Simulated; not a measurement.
# Cs adsorbed on Rh: density of states

Cs on a (111) slab of Rh, 4 metal layers, one Cs atom per 2 × 2 cell, on top of a metal atom. A PBE calculation by the program (a plane-wave cutoff of 420 eV and 12 × 12 × 1 k-points). Curves are smoothed (Gaussian, σ = 0.15 eV).

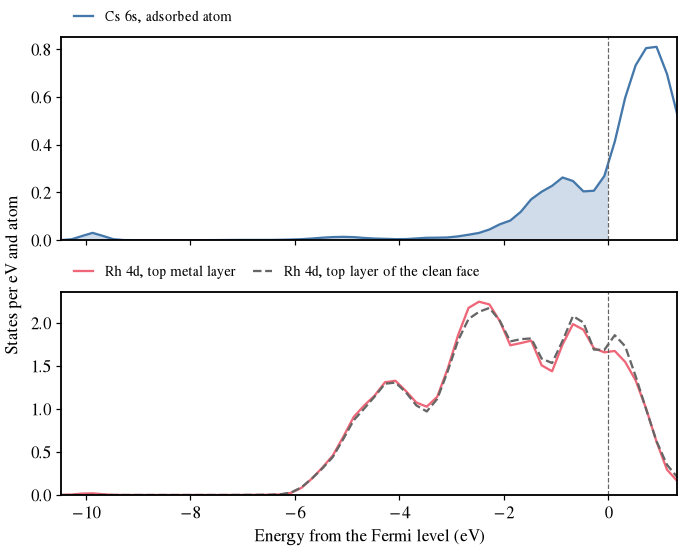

The filled Cs 6s states hold 0.5 electrons. Counted from −8.5 eV up, the filled Rh 4d states of the top metal layer are centred at −2.4 eV, much as without Cs.

Measured cost of the runs behind these results (PBE, cutoff 420 eV), all on 1 × NVIDIA GB200 with 8 threads of Arm Neoverse V2, shared host:

| run | formula | atoms | k-mesh | wall time |
| --- | --- | --- | --- | --- |
| relaxation of atoms and DOS | Rh | 4 | 18×18×1 | 3.5 s |
| SCF, states at listed k-points and DOS | CsRh16 | 17 | 12×12×1 | 11 s |
